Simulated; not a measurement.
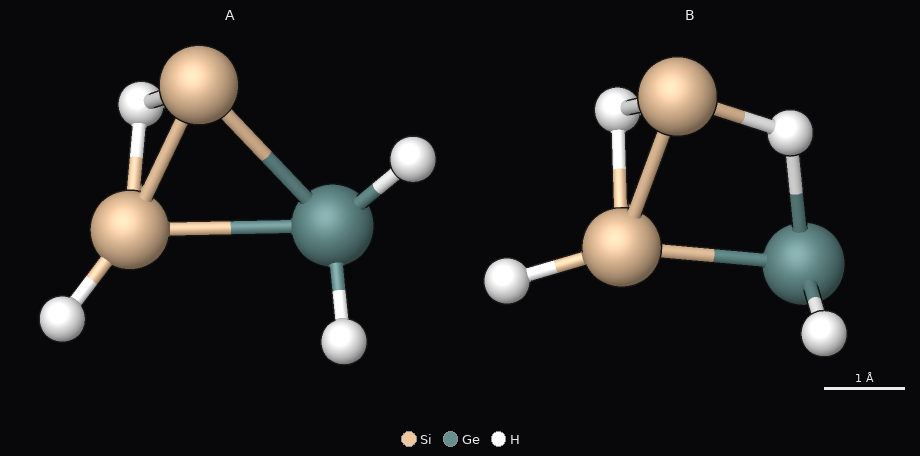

Two geometries of GeSi2H4, drawn at one scale. One is the start of a relaxation, the other its converged end. Style: ball-and-stick. Shown face on.

Computed with RKS PBE-D4/def2-SVP. Settings: force threshold 0.03 eV/Å; at most 250 steps.

Q: Which of the two is the end point?

A: Structure B is the relaxed one. The largest move after the best rigid fit is that of an H atom, 1.12 Å. Largest moves by element: H 1.12 Å, Ge 0.68 Å, Si 0.48 Å. Some distances before and after: H–Si 2.852 → 1.685 Å, Ge–Si 2.665 → 3.195 Å, Ge–H 1.546 → 1.941 Å, Ge–Si 2.547 → 2.419 Å. New bonds form: H–Si (2.85 → 1.68 Å). Among the angles between lasting bonds that change: H–Si–H 147.4° → 101.8°, Si–Si–Ge 67.7° → 85.9°, Si–Si–H 144.1° → 125.9°. The energy falls by 2.266 eV in 11 geometry steps. The largest force component goes from 2.2 to 0.025 eV/Å. The run took 19 s on 2 threads of Arm Neoverse V2 (shared host).
